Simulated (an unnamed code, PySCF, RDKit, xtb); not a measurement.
# Isomers of ScSiN2H7O, a sample narrowed down, part 2 of 2

Which of a sample of isomers of ScSiN2H7O is the most stable in the gas at 298.15 K, and what are its properties? The sample is small against all isomers, and the most stable one of this formula need not be in it. One structure proposed beforehand is put among the starts (marked given), to see whether the search confirms or beats it.

xtb, the unnamed code and PySCF; isolated molecules.

## (11) c025 at CCSD(T)/def2-SVP

input.yaml

```yaml
crystal:
  periodic: [false, false, false]
  atoms:
    - {symbol: N, position_ang: [-0.075328, -0.614255, -0.858633]}
    - {symbol: N, position_ang: [-0.352462, -1.297243, 2.481868]}
    - {symbol: O, position_ang: [0.252227, 1.787930, 1.537495]}
    - {symbol: Sc, position_ang: [-0.045878, 0.021736, 1.051671]}
    - {symbol: Si, position_ang: [0.171590, 0.343169, -2.277968]}
    - {symbol: H, position_ang: [0.427820, 2.721789, 1.421226]}
    - {symbol: H, position_ang: [-0.250319, -1.599951, -1.058323]}
    - {symbol: H, position_ang: [-0.367791, -1.117523, 3.483723]}
    - {symbol: H, position_ang: [-0.528517, -2.292890, 2.355994]}
    - {symbol: H, position_ang: [0.416534, 1.749490, -1.817141]}
    - {symbol: H, position_ang: [1.354768, -0.074083, -3.104893]}
    - {symbol: H, position_ang: [-1.002652, 0.371830, -3.215007]}
basis:
  gaussian: {orbitals: def2-SVP}
correlation: {method: ccsd_t, frozen_orbitals: {H: 0, Si: 5, "N": 1, O: 1, Sc: 5}}
```

Run with:

```bash
$ dft run input.yaml --threads 2 --pin off --max-ram 6090MiB --events-out events.jsonl --progress --plain --runs-dir runs
```

The log of the run, shortened:

```text
Warning: RAYON_NUM_THREADS=2 ignored (pool sized by the plan → 2); use --threads N
Functional definition: HF
  name "HF"
[...]
1291 factors; integrals over basis functions are off by at most 1.3e-3 eV
[...]
mean field -33643.17642248 eV, -1236.3639293622 hartree, gradient 1.3e-6 eV, S^2 0.000000; 0 other end points of the search recorded, 0 dependent functions left out
13 core orbitals not correlated: weight in the atoms' cores, before any rotation towards them, 1.000 or more for the frozen orbitals, at most 0.000 for the correlated occupied ones
reference -33643.17642248 eV, -1236.3639293622 hartree; 19, 19 occupied and 94, 94 virtual orbitals, 1291 factors
second order -23.26285403 eV of doubles, -0.00000000 eV of singles
cycle   1  -23.93375147 eV  change   -6.7e-1 eV  update   1.3e-1
[...]
cycle  10  -24.70966514 eV  change    2.0e-6 eV  update   1.6e-5
perturbative correction -0.66781871 eV, -0.0245418848 hartree
Total energy: -33668.55390633 eV, -1237.2965346920 hartree
```

Run time: 28 s. Hardware: 2 threads of Arm Neoverse V2, shared host; peak memory 0.79 GiB.

## (12) Putting it together

Energies in kcal/mol from c090b; G adds the thermal terms to the CCSD(T)/def2-SVP energy. The columns left of the relaxed level are at the tight-binding geometries.

```
label                       SMILES     spin  HF/STO-3G  r2SCAN-D4/def2-SVP  PBE0-D4/def2-SVP  HF/def2-SVP  MP2/def2-SVP  CCSD(T)/def2-SVP     G  share at equilibrium     T1
c090b    [NH2][Sc]([NH2])[O][SiH3]  singlet        0.0                 0.0               0.0          0.0           0.0               0.0   0.0               100.0 %  0.014
 c025  [NH2][Sc]([OH])[NH][SiH3] ‡  singlet        7.4                10.4              11.1         14.4          11.9              12.0  11.4               < 0.1 %  0.014
 c448    [NH2][Sc]([NH2])[O][SiH3]  triplet      101.1                74.7              68.8         66.3          85.0              74.9  75.7               < 0.1 %  0.036
```

‡ marks the bonded skeleton alone, with all bonds drawn single: no Lewis structure was assigned that passes a check against the bond lengths.

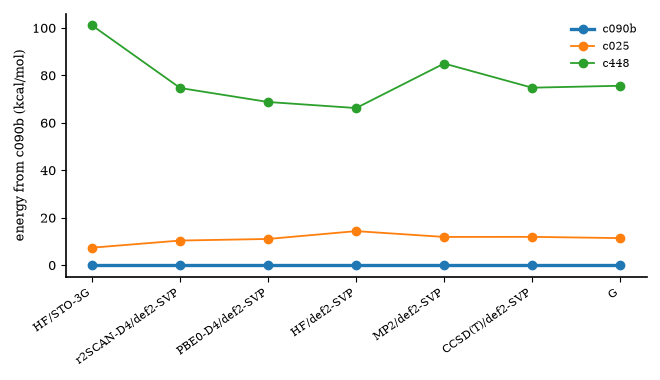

The finalists at each level, measured from c090b.

Lowest found: c090b, `[NH2][Sc]([NH2])[O][SiH3]`, a singlet. Bond lengths: N1–Sc4 1.970 Å, N2–Sc4 1.970 Å, O3–Sc4 1.902 Å, O3–Si5 1.644 Å, N1–H6 1.018 Å, N1–H7 1.019 Å, N2–H8 1.019 Å, N2–H9 1.018 Å, Si5–H10 1.499 Å, Si5–H11 1.499 Å, Si5–H12 1.499 Å. Some angles: N1–Sc4–N2 118.3°, N1–Sc4–O3 120.8°, N2–Sc4–O3 120.9°, Sc4–O3–Si5 179.6°, Sc4–N1–H6 127.0°, Sc4–N1–H7 126.2°, Sc4–N2–H8 126.1°, Sc4–N2–H9 127.1°, O3–Si5–H10 111.4°, O3–Si5–H11 111.1°.

```xyz
12

N     0.2386   -0.8209   -1.4097
N    -1.5876   -0.9434    1.4358
O    -0.4730    2.0116    0.2665
Sc   -0.6002    0.1210    0.1040
Si   -0.3720    3.6470    0.4000
H     0.7714   -0.4045   -2.1711
H     0.2177   -1.8255   -1.5786
H    -1.7112   -1.9547    1.4238
H    -2.0739   -0.5963    2.2605
H     0.6228    4.2131   -0.5676
H    -1.6949    4.2941    0.1222
H     0.0544    4.0532    1.7781
```

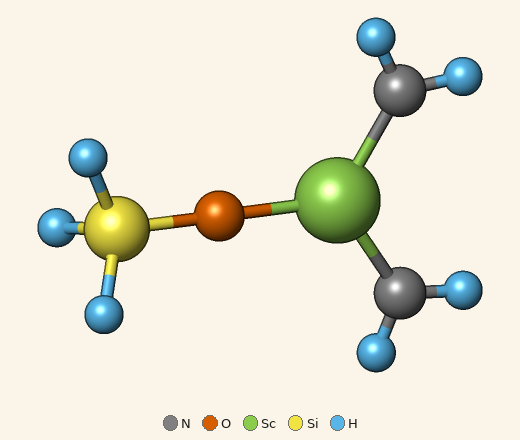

The lowest structure found, seen from a chosen angle (nitrogen grey, oxygen orange, scandium green, silicon yellow, hydrogen blue).

## (13) Density, orbitals and dipole (PBE0/def2-SVPD)

input.yaml

```yaml
crystal:
  periodic: [false, false, false]
  atoms:
    - symbol: "N"
      position_ang: [0.238556, -0.820939, -1.409703]
    - symbol: N
      position_ang: [-1.587595, -0.943379, 1.435824]
    - symbol: O
      position_ang: [-0.472997, 2.011596, 0.266510]
    - symbol: Sc
      position_ang: [-0.600163, 0.121027, 0.103975]
    - symbol: Si
      position_ang: [-0.372005, 3.646996, 0.399973]
    - symbol: H
      position_ang: [0.771397, -0.404472, -2.171094]
    - symbol: H
      position_ang: [0.217650, -1.825503, -1.578605]
    - symbol: H
      position_ang: [-1.711182, -1.954671, 1.423807]
    - symbol: H
      position_ang: [-2.073858, -0.596273, 2.260495]
    - symbol: H
      position_ang: [0.622757, 4.213072, -0.567614]
    - symbol: H
      position_ang: [-1.694937, 4.294065, 0.122190]
    - symbol: H
      position_ang: [0.054373, 4.053190, 1.778051]
basis:
  gaussian:
    orbitals: def2-SVPD
hamiltonian:
  xc: {name: PBE0}
output: {forces: true, orbitals: {seedname: orbitals}}
```

Run with:

```bash
$ dft run input.yaml --threads 2 --pin off --max-ram 6090MiB --events-out events.jsonl --progress --plain --runs-dir runs
```

The log of the run, shortened:

```text
Warning: RAYON_NUM_THREADS=2 ignored (pool sized by the plan → 2); use --threads N
Functional definition: PBE0
  name "PBE0"
[...]
1762 factors; integrals over basis functions are off by at most 1.3e-3 eV
[...]
mean field -33700.76010928 eV, -1238.4800908203 hartree, gradient 2.2e-5 eV, S^2 0.000000; 0 other end points of the search recorded, 0 dependent functions left out
[...]
reference -33700.76017062 eV, -1238.4800930745 hartree; 32, 32 occupied and 145, 145 virtual orbitals, 1762 factors
Total energy: -33700.76017062 eV, -1238.4800930745 hartree
Atom 0 at     0.238556    -0.820939    -1.409703 Å, force     0.183908    -0.191214    -0.328088 eV/Å
Atom 1 at    -1.587595    -0.943379     1.435824 Å, force    -0.216702    -0.218256     0.291110 eV/Å
Atom 2 at    -0.472997     2.011596     0.266510 Å, force    -0.001124    -0.031205    -0.001722 eV/Å
Atom 3 at    -0.600163     0.121027     0.103975 Å, force     0.009528     0.122716     0.009211 eV/Å
Atom 4 at    -0.372005     3.646996     0.399973 Å, force     0.022603     0.379077     0.030966 eV/Å
Atom 5 at     0.771397    -0.404472    -2.171094 Å, force    -0.050526    -0.036010     0.073886 eV/Å
Atom 6 at     0.217650    -1.825503    -1.578605 Å, force    -0.000177     0.084214     0.017363 eV/Å
Atom 7 at    -1.711182    -1.954671     1.423807 Å, force     0.013227     0.084744    -0.001319 eV/Å
Atom 8 at    -2.073858    -0.596273     2.260495 Å, force     0.048259    -0.029763    -0.078342 eV/Å
Atom 9 at     0.622757     4.213072    -0.567614 Å, force    -0.008662    -0.055242     0.000684 eV/Å
Atom 10 at    -1.694937     4.294065     0.122190 Å, force     0.006023    -0.055220    -0.001750 eV/Å
Atom 11 at     0.054373     4.053190     1.778051 Å, force    -0.006358    -0.053842    -0.011999 eV/Å
Dipole moment:    -0.023240    -0.381722    -0.031051 e Å
```

It took 8.1 s on 2 threads of Arm Neoverse V2, shared host; peak memory 0.54 GiB.

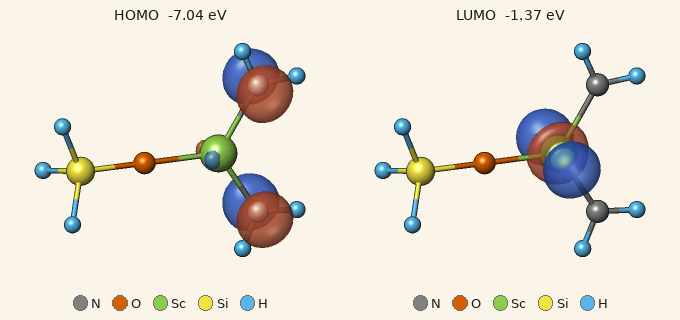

Frontier orbitals of this run, surfaces at ±0.2 Å^-3/2.

## (14) Electronic excitations (TD-CAM-B3LYP/def2-SVPD)

An in-house driver calls PySCF's response routines at TD-CAM-B3LYP/def2-SVPD; it has no typed input.

The log of the run:

```text
coarse grid: 46576 points
cycle   1  E = -1238.6140116829  dE =  8.046e-02  |g| = 1.158e+00  |ddm| = 4.415e+00
cycle   2  E = -1238.4843008678  dE =  1.297e-01  |g| = 1.478e+00  |ddm| = 2.830e+00
cycle   3  E = -1238.9476283491  dE = -4.633e-01  |g| = 3.106e-01  |ddm| = 1.441e+00
cycle   4  E = -1238.9672414024  dE = -1.961e-02  |g| = 6.778e-02  |ddm| = 4.506e-01
cycle   5  E = -1238.9684357785  dE = -1.194e-03  |g| = 1.610e-02  |ddm| = 8.738e-02
cycle   6  E = -1238.9684958779  dE = -6.010e-05  |g| = 7.070e-03  |ddm| = 2.063e-02
cycle   7  E = -1238.9685119226  dE = -1.604e-05  |g| = 1.892e-03  |ddm| = 8.433e-03
cycle   8  E = -1238.9685140219  dE = -2.099e-06  |g| = 3.990e-04  |ddm| = 3.962e-03
final grid: 95760 points
cycle   9  E = -1238.9685509450  dE = -1.453e-07  |g| = 2.612e-04  |ddm| = 2.035e-03
cycle  10  E = -1238.9685509582  dE = -1.317e-08  |g| = 3.178e-04  |ddm| = 5.436e-04
cycle  11  E = -1238.9685509781  dE = -1.990e-08  |g| = 6.008e-05  |ddm| = 2.490e-04
cycle  12  E = -1238.9685509803  dE = -2.213e-09  |g| = 2.764e-05  |ddm| = 1.083e-04
cycle  13  E = -1238.9685509808  dE = -5.007e-10  |g| = 1.023e-05  |ddm| = 6.565e-05
converged SCF energy = -1238.9685509808

Static polarisability (au): isotropic 83.526, principal 68.008 87.274 95.295

Singlet excitations
state   eV       nm        f      main configurations
  1   4.3593    284.4   0.00000   H-1->L 0.89
  2   4.4206    280.5   0.06583   H->L 0.90
  3   5.8799    210.9   0.00702   H-1->L+5 0.47, H-1->L+3 0.31, H->L+6 0.09
  4   5.9064    209.9   0.00010   H->L+5 0.46, H->L+3 0.34, H-1->L+6 0.14
  5   5.9157    209.6   0.00081   H-2->L 0.72
  6   5.9257    209.2   0.01004   H->L+7 0.41, H->L+8 0.25, H->L+4 0.20
  7   5.9446    208.6   0.00001   H-1->L+7 0.42, H-1->L+8 0.27, H-1->L+4 0.21
  8   6.0566    204.7   0.05141   H->L+1 0.61, H-1->L+2 0.18

Triplet excitations (Tamm-Dancoff, eV): 4.1971 4.2040 5.1474
```

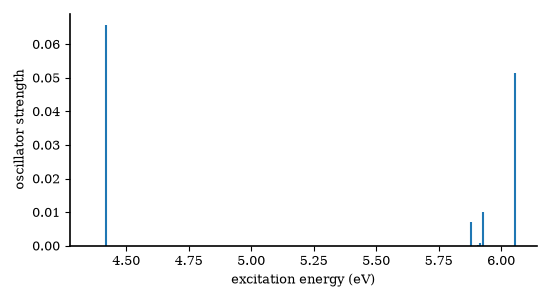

Vertical excitations as sticks.

The roots found:

```
excited state  energy (eV)  strength
            1        4.359    0.0000
            2        4.421    0.0658
            3        5.880    0.0070
            4        5.906    0.0001
            5        5.916    0.0008
            6        5.926    0.0100
            7        5.945    0.0000
            8        6.057    0.0514
```

## (15) NMR shieldings (GIAO PBE0/pcSseg-1)

An in-house driver calls PySCF's response routines at GIAO PBE0/pcSseg-1; it has no typed input.

The log of the run:

```text
coarse grid: 46576 points
cycle   1  E = -1237.9937223124  dE =  4.228e-01  |g| = 1.747e+00  |ddm| = 3.657e+00
cycle   2  E = -1237.2827308080  dE =  7.110e-01  |g| = 2.501e+00  |ddm| = 3.951e+00
cycle   3  E = -1238.5546269019  dE = -1.272e+00  |g| = 7.726e-01  |ddm| = 3.190e+00
cycle   4  E = -1238.6543592065  dE = -9.973e-02  |g| = 3.087e-01  |ddm| = 6.144e-01
cycle   5  E = -1238.6700570678  dE = -1.570e-02  |g| = 9.283e-02  |ddm| = 1.971e-01
cycle   6  E = -1238.6717134930  dE = -1.656e-03  |g| = 2.857e-02  |ddm| = 7.134e-02
cycle   7  E = -1238.6718873275  dE = -1.738e-04  |g| = 6.909e-03  |ddm| = 2.327e-02
cycle   8  E = -1238.6718985655  dE = -1.124e-05  |g| = 7.007e-04  |ddm| = 6.519e-03
cycle   9  E = -1238.6718986771  dE = -1.115e-07  |g| = 2.357e-04  |ddm| = 6.628e-04
final grid: 95760 points
cycle  10  E = -1238.6719413456  dE = -1.278e-10  |g| = 3.523e-04  |ddm| = 5.497e-04
cycle  11  E = -1238.6719412686  dE =  7.698e-08  |g| = 6.830e-04  |ddm| = 6.655e-04
cycle  12  E = -1238.6719413758  dE = -1.072e-07  |g| = 2.829e-05  |ddm| = 4.240e-04
cycle  13  E = -1238.6719413759  dE = -1.601e-10  |g| = 9.376e-06  |ddm| = 2.579e-05
converged SCF energy = -1238.6719413759

GIAO shielding tensors (ppm)
atom      isotropic    diamagn.    paramagn.     s11        s22        s33       span
  0 N      117.338     320.027    -202.689    -99.922    185.378    266.557    366.479
  1 N      117.345     320.048    -202.703   -100.209    185.660    266.584    366.794
  2 O      132.594     405.252    -272.659     15.455     79.452    302.874    287.419
  3 Sc     384.277    1511.549   -1127.272    -43.994    499.895    696.929    740.923
  4 Si     399.121     877.969    -478.847    355.473    357.493    484.398    128.924
  5 H       27.410      31.397      -3.987     23.766     26.486     31.977      8.211
  6 H       27.084      31.358      -4.275     23.481     27.051     30.720      7.239
  7 H       27.078      31.132      -4.054     23.469     27.065     30.701      7.232
  8 H       27.409      30.717      -3.308     23.751     26.465     32.011      8.261
  9 H       26.185      27.888      -1.702     23.530     24.833     30.193      6.663
 10 H       26.227      27.275      -1.048     23.722     24.701     30.257      6.535
 11 H       26.213      27.668      -1.455     23.644     24.755     30.241      6.597
```

Isotropic shieldings (absolute, not shifts):

```
atoms  shielding (ppm)
   N1            117.3
   N2            117.3
   O3            132.6
  Sc4            384.3
  Si5            399.1
   H6            27.41
   H7            27.08
   H8            27.08
   H9            27.41
  H10            26.19
  H11            26.23
  H12            26.21
```

## (16) The cation at the same geometry (PBE0/def2-SVPD)

input.yaml

```yaml
basis:
  gaussian: {orbitals: def2-SVPD}
crystal:
  periodic: [false, false, false]
  atoms:
    - {symbol: N, position_ang: [0.238556, -0.820939, -1.409703]}
    - {symbol: "N", position_ang: [-1.587595, -0.943379, 1.435824]}
    - {symbol: O, position_ang: [-0.472997, 2.011596, 0.266510]}
    - {symbol: Sc, position_ang: [-0.600163, 0.121027, 0.103975]}
    - {symbol: Si, position_ang: [-0.372005, 3.646996, 0.399973]}
    - {symbol: H, position_ang: [0.771397, -0.404472, -2.171094]}
    - {symbol: H, position_ang: [0.217650, -1.825503, -1.578605]}
    - {symbol: H, position_ang: [-1.711182, -1.954671, 1.423807]}
    - {symbol: H, position_ang: [-2.073858, -0.596273, 2.260495]}
    - {symbol: H, position_ang: [0.622757, 4.213072, -0.567614]}
    - {symbol: H, position_ang: [-1.694937, 4.294065, 0.122190]}
    - {symbol: H, position_ang: [0.054373, 4.053190, 1.778051]}
total_charge: 1
magnetization: {spin_polarized: true, initial_magnetization: 1}
hamiltonian: {xc: pbe0}
```

Run with:

```bash
$ dft run input.yaml --threads 2 --pin off --max-ram 6090MiB --events-out events.jsonl --progress --plain --runs-dir runs
```

The log of the run:

```text
Warning: RAYON_NUM_THREADS=2 ignored (pool sized by the plan → 2); use --threads N
Functional definition: PBE0
  name "PBE0"
  parameter a = 0.25
  parameter kappa = 0.804
  parameter beta = 0.06672455060314922
  exchange = (1 - a)*pbe_x(kappa = kappa, mu = beta*pi^2/3) + a*exact_x
  correlation = pbe_c(beta = beta)
1723 factors; their error is unknown
mean field evaluation 1: about -33657.5820 eV, gradient 8.9e1 eV
mean field evaluation 2: about -33475.0875 eV, gradient 1.8e2 eV
mean field evaluation 4: about -33687.8979 eV, gradient 2.3e1 eV
mean field evaluation 8: about -33691.6493 eV, gradient 2.7e0 eV
mean field evaluation 16: about -33691.8743 eV, gradient 1.8e-1 eV
mean field evaluation 32: about -33688.2800 eV, gradient 1.7e1 eV
mean field evaluation 64: about -33691.8412 eV, gradient 7.2e-1 eV
mean field -33691.87445416 eV, -1238.1535490175 hartree, gradient 1.6e-5 eV, S^2 0.781159; 6 other end points of the search recorded, 0 dependent functions left out
reference -33691.87451671 eV, -1238.1535513164 hartree; 32, 31 occupied and 145, 146 virtual orbitals, 1723 factors
Total energy: -33691.87451671 eV, -1238.1535513164 hartree
```

It took 50 s on 2 threads of Arm Neoverse V2, shared host; peak memory 1.1 GiB.

Difference from the parent: 8.89 eV.

## (17) The anion at the same geometry (PBE0/def2-SVPD)

input.yaml: that of step 16 with these lines changed.

```diff
@@ -1,3 +1 @@
-basis:
-  gaussian: {orbitals: def2-SVPD}
 crystal:
@@ -5,3 +3,3 @@
   atoms:
-    - {symbol: N, position_ang: [0.238556, -0.820939, -1.409703]}
+    - {symbol: "N", position_ang: [0.238556, -0.820939, -1.409703]}
     - {symbol: "N", position_ang: [-1.587595, -0.943379, 1.435824]}
@@ -17,4 +15,7 @@
     - {symbol: H, position_ang: [0.054373, 4.053190, 1.778051]}
-total_charge: 1
+basis:
+  gaussian: {orbitals: def2-SVPD}
 magnetization: {spin_polarized: true, initial_magnetization: 1}
-hamiltonian: {xc: pbe0}
+total_charge: -1
+hamiltonian: {xc: {name: PBE0}}
+scf: {lower_state_search: "off"}
```

Run with:

```bash
$ dft run input.yaml --threads 2 --pin off --max-ram 6090MiB --events-out events.jsonl --progress --plain --runs-dir runs
```

The log of the run, shortened:

```text
Warning: RAYON_NUM_THREADS=2 ignored (pool sized by the plan → 2); use --threads N
Functional definition: PBE0
  name "PBE0"
[...]
1723 factors; their error is unknown
[...]
mean field -33700.83188020 eV, -1238.4827283529 hartree, gradient 7.8e-6 eV, S^2 0.752006; 0 other end points of the search recorded, 0 dependent functions left out
reference -33700.83194144 eV, -1238.4827306035 hartree; 33, 32 occupied and 144, 145 virtual orbitals, 1723 factors
Total energy: -33700.83194144 eV, -1238.4827306035 hartree
Checks for a lower state left out: stability, starts, cluster_reference, orbital_swaps, neighbouring_geometries, increment
```

It took 8.4 s on 2 threads of Arm Neoverse V2, shared host; peak memory 0.61 GiB.

Parent less the species with the added electron: 0.07 eV.

## (18) The triplet at the same geometry (PBE0/def2-SVPD)

input.yaml

```yaml
crystal:
  periodic: [false, false, false]
  atoms:
    - symbol: N
      position_ang: [0.238556, -0.820939, -1.409703]
    - symbol: N
      position_ang: [-1.587595, -0.943379, 1.435824]
    - symbol: O
      position_ang: [-0.472997, 2.011596, 0.266510]
    - symbol: Sc
      position_ang: [-0.600163, 0.121027, 0.103975]
    - symbol: Si
      position_ang: [-0.372005, 3.646996, 0.399973]
    - symbol: H
      position_ang: [0.771397, -0.404472, -2.171094]
    - symbol: H
      position_ang: [0.217650, -1.825503, -1.578605]
    - symbol: H
      position_ang: [-1.711182, -1.954671, 1.423807]
    - symbol: H
      position_ang: [-2.073858, -0.596273, 2.260495]
    - symbol: H
      position_ang: [0.622757, 4.213072, -0.567614]
    - symbol: H
      position_ang: [-1.694937, 4.294065, 0.122190]
    - symbol: H
      position_ang: [0.054373, 4.053190, 1.778051]
basis:
  gaussian: {orbitals: def2-SVPD}
total_charge: 0
magnetization: {spin_polarized: true, initial_magnetization: 2}
hamiltonian: {xc: {name: PBE0}}
```

Run with:

```bash
$ dft run input.yaml --threads 2 --pin off --max-ram 6090MiB --events-out events.jsonl --progress --plain --runs-dir runs
```

The log of the run:

```text
Warning: RAYON_NUM_THREADS=2 ignored (pool sized by the plan → 2); use --threads N
Functional definition: PBE0
  name "PBE0"
  parameter a = 0.25
  parameter kappa = 0.804
  parameter beta = 0.06672455060314922
  exchange = (1 - a)*pbe_x(kappa = kappa, mu = beta*pi^2/3) + a*exact_x
  correlation = pbe_c(beta = beta)
1723 factors; their error is unknown
mean field evaluation 1: about -33672.7724 eV, gradient 7.0e1 eV
mean field evaluation 2: about -33278.8023 eV, gradient 2.0e2 eV
mean field evaluation 4: about -33693.7321 eV, gradient 2.4e1 eV
mean field evaluation 8: about -33696.6219 eV, gradient 1.2e0 eV
mean field evaluation 16: about -33696.7916 eV, gradient 2.8e-2 eV
mean field evaluation 32: about -33695.8970 eV, gradient 4.9e0 eV
mean field -33696.79156583 eV, -1238.3342495384 hartree, gradient 4.1e-5 eV, S^2 2.012748; 4 other end points of the search recorded, 0 dependent functions left out
reference -33696.79164643 eV, -1238.3342525006 hartree; 33, 31 occupied and 144, 146 virtual orbitals, 1723 factors
Total energy: -33696.79164643 eV, -1238.3342525006 hartree
```

It took 18 s on 2 threads of Arm Neoverse V2, shared host; peak memory 0.7 GiB.

It lies 3.97 eV above the singlet.

## (19) Outcome

This closing draws on all 2 parts.

| quantity | value |
| --- | --- |
| lowest structure found | [NH2][Sc]([NH2])[O][SiH3], singlet |
| next finalist | [NH2][Sc]([OH])[NH][SiH3] ‡, singlet, 11.4 kcal/mol higher in G |
| share at equilibrium, among the finalists | 100.0 % |
| funnel | 10 starts, 5 minima at GFN2-xTB from these starts (6 with those found later), 5 screening runs, 3 relaxed, 3 ranked |
| dipole moment (PBE0/def2-SVPD) | 1.84 D |
| HOMO energy (PBE0/def2-SVPD) | -7.04 eV |
| LUMO energy (PBE0/def2-SVPD) | -1.37 eV |
| HOMO–LUMO gap (PBE0/def2-SVPD) | 5.67 eV |
| lowest excitation (TD-CAM-B3LYP/def2-SVPD) | 4.36 eV (f = 0.000) |
| strongest of the states computed, same level | 4.42 eV (f = 0.066) |
| lowest triplet excitation, same level, Tamm-Dancoff | 4.20 eV |
| vertical ionisation energy | 8.89 eV |
| vertical electron affinity | 0.07 eV |
| vertical triplet less singlet | +3.97 eV |

The lowest structure found is `[NH2][Sc]([NH2])[O][SiH3]`. The margin of 11.4 kcal/mol over the next finalist is beyond the usual error of the last level; it says nothing of structures that weren't ranked. HF/STO-3G, r2SCAN-D4/def2-SVP, PBE0-D4/def2-SVP, HF/def2-SVP and MP2/def2-SVP already put its bonding pattern lowest among the structures in one piece. The structure proposed beforehand is the winner. Lowest found is not proven lowest: the search is finite, and each finalist counts with one conformer. Only 1 drawn pattern was tried, so whole families of isomers are missing, and the result ranks this sample alone.

‡ marks the bonded skeleton alone, with all bonds drawn single: no Lewis structure was assigned that passes a check against the bond lengths.
